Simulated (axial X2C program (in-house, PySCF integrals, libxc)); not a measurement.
Relativistic diatomic calculation for NbSr

System: NbSr, single determinant with M_S = 5/2 and |Λ| = 2.
Method: HF, spin-free X2C-1e, Nb dyall-cv3z, Sr dyall-cv3z (cores contracted) (axial X2C program (in-house, PySCF integrals, libxc)).

### Input file
```
{"zs": [41, 38], "q": 0, "bas": ["dyall-cv3z", "dyall-cv3z"], "levels": ["PBE0", "HF", "BP86"], "cc": true, "r0": 3.32, "thr": -1.0, "nmax": 90, "npts": 10, "nst": 2, "ntry": 6}
```

The line is the task of a batch: nuclear charges, charge, bases, the levels to run, a first guess of the distance and further settings. This report covers HF without spin-orbit coupling. The log is that of the reference distance 3.321 Å.

Hardware: 1 thread of Intel Xeon (Sapphire Rapids), 64 GiB of memory available, shared host.

The run was one of a batch that the task file lists, launched with:
```bash
python <driver script> task.json out
```

### Log
```
spin-free X2C-1e  HF
basis functions 287  fitting functions 1385  grid points 5809
iter        total energy     max residual
   1      -6994.595189025     3.62e-01
   2      -6994.627896524     9.82e-03
   3      -6994.630251827     1.63e-02
   4      -6994.631102175     7.24e-03
   5      -6994.631348360     1.25e-03
   6      -6994.631473339     3.23e-03
   7      -6994.631507598     1.52e-03
   8      -6994.631516446     1.81e-04
   9      -6994.631518955     3.67e-04
  10      -6994.631519955     2.25e-04
  11      -6994.631520401     5.84e-05
  12      -6994.631520638     9.72e-05
  13      -6994.631520756     7.92e-05
  14      -6994.631520802     2.25e-05
  15      -6994.631520816     1.21e-05
  16      -6994.631520822     1.42e-05
  17      -6994.631520824     5.33e-06
  18      -6994.631520824     1.63e-06
converged
one-electron -10164.23420752  Coulomb 3143.24832011  exact exchange -221.90160891  xc functional 0.00000000  nuclear repulsion 248.25597549
correlated 7  virtual 359  natural virtual 90  E(MP2) -0.090175189  MP2 remainder -0.003238223
iter   CCSD correlation   residual
   1     -0.098101492   1.48e-01
   2     -0.104189513   7.95e-02
   3     -0.105777081   3.88e-02
   4     -0.106564210   2.18e-02
   5     -0.106916627   1.05e-02
   6     -0.106964381   4.89e-03
   7     -0.107016536   2.51e-03
   8     -0.107022902   1.31e-03
   9     -0.107033083   6.13e-04
  10     -0.107032547   2.80e-04
  11     -0.107034302   1.32e-04
  12     -0.107034677   6.86e-05
  13     -0.107035212   3.43e-05
  14     -0.107035232   1.71e-05
  15     -0.107035218   8.37e-06
(T) -0.006446874572453394  T1 0.0923  D1 0.2050  max T2 0.120
```

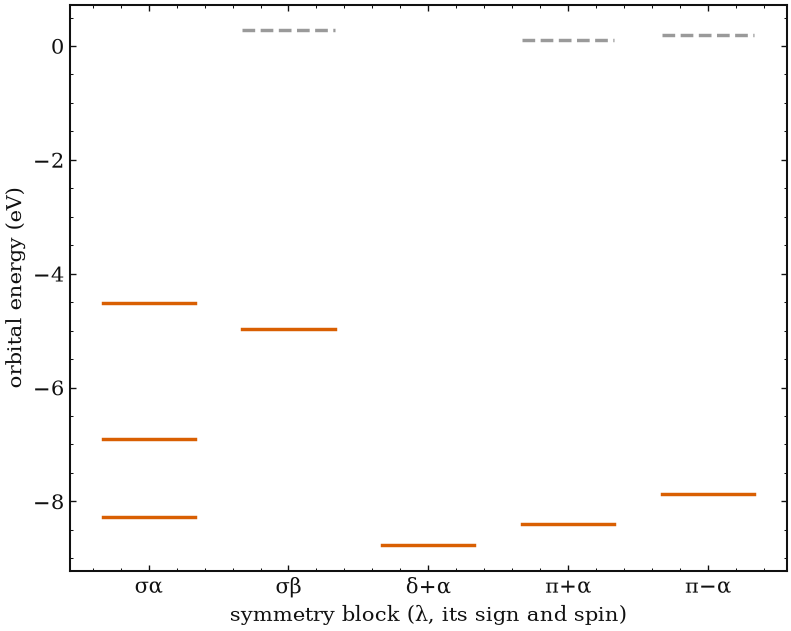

Orbital energies near the frontier at 3.32 Å, filled (solid) and empty (dashed); a label such as π−α means λ = −1 and α spin. The highest filled orbital (σα; 44 % Sr s, 30 % Sr p) lies at −4.51 eV, the lowest empty one (π+α; 55 % Nb p, 44 % Sr p) at 0.11 eV.

### Outcome

| quantity | value |
| --- | --- |
| outcome | not converged in a step after the SCF shown |
| largest ⟨S²⟩ along the curve | 8.85 |
| wall time | 7.7 s |
| peak memory | 0.7 GiB |

### What went wrong

The SCF whose log is shown converged, but a later step did not. The run therefore gave no full result. Hartree–Fock lacks correlation, so it usually binds too weakly.
